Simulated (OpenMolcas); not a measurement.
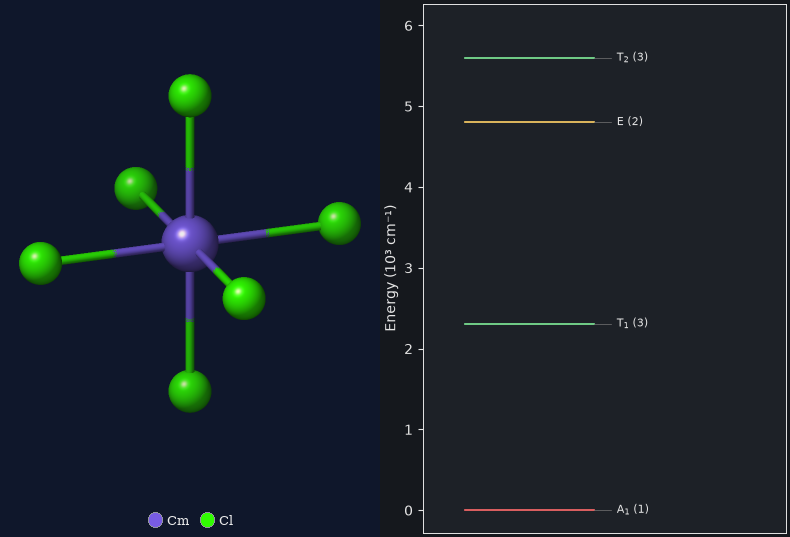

Cm⁴⁺ (5f⁶) as a dopant in Cs₂ZrCl₆, a cluster with its 6 nearest Cl⁻ at 2.384 Å (octahedron) embedded in model potentials and point charges; the geometry was set, not optimised, and its levels. Labels give the representation in O, Td, D4 or D3 as the site allows (double group for half-integer spin) where it could be assigned and, in brackets, the degeneracy; spin-free states, where drawn, share the zero of the spin-orbit levels. Level of the calculation: state-averaged CASSCF, active space 6 electrons in the shell 5f, basis ANO-RCC-VDZP on all atoms, DKH2 scalar Hamiltonian, spin-orbit coupling by RASSI with atomic mean-field integrals (OpenMolcas).

**Give the ground level and the first gap.**

The ground level is A₁, non-degenerate, 58 % from states of spin multiplicity 7. The next level lies at 2,310 cm⁻¹ (T₁). The active orbitals hold 94 to 100 % metal character (Löwdin), and the Mulliken charge of the metal is +1.73.

Limits of the model: high states of lower spin cut, order of 5f levels may be wrong; covalent bonds, ligand orbitals missing from the active space; the geometry is set by hand, with no relaxation and no charge compensation; spin-free states above about 39,000 cm⁻¹ are left out of the spin-orbit step.

Time and hardware: the OpenMolcas run behind this (15 atoms in its input) needed 1.9 min on one thread of Intel Xeon 6975P-C (Granite Rapids). The command was `OMP_NUM_THREADS=1 MOLCAS_MEM=2457 MOLCAS_PROJECT=a pymolcas a.inp > a.log`. The host was shared with other jobs, which can slow a run.
